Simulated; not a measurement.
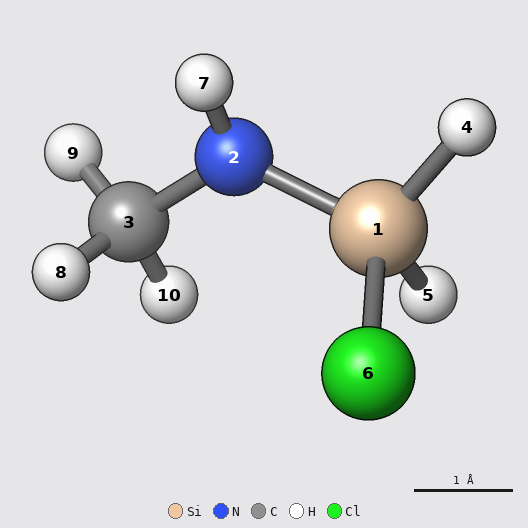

Atoms carry their numbers in the input. The geometry was computed by an optimisation with PBE0-D4/def2-TZVP.

Which atoms are bonded, and how long are the bonds?

| bond | length (Å) |
| --- | --- |
| Si1–N2 | 1.697 |
| Si1–H4 | 1.479 |
| Si1–H5 | 1.479 |
| Si1–Cl6 | 2.075 |
| N2–C3 | 1.449 |
| N2–H7 | 1.008 |
| C3–H8 | 1.096 |
| C3–H9 | 1.093 |
| C3–H10 | 1.093 |

Time and hardware: the PBE0-D4/def2-TZVP relaxation behind this (10 atoms in its input) needed 17 s of wall time on 4 threads (processor not recorded). The program was a development build.
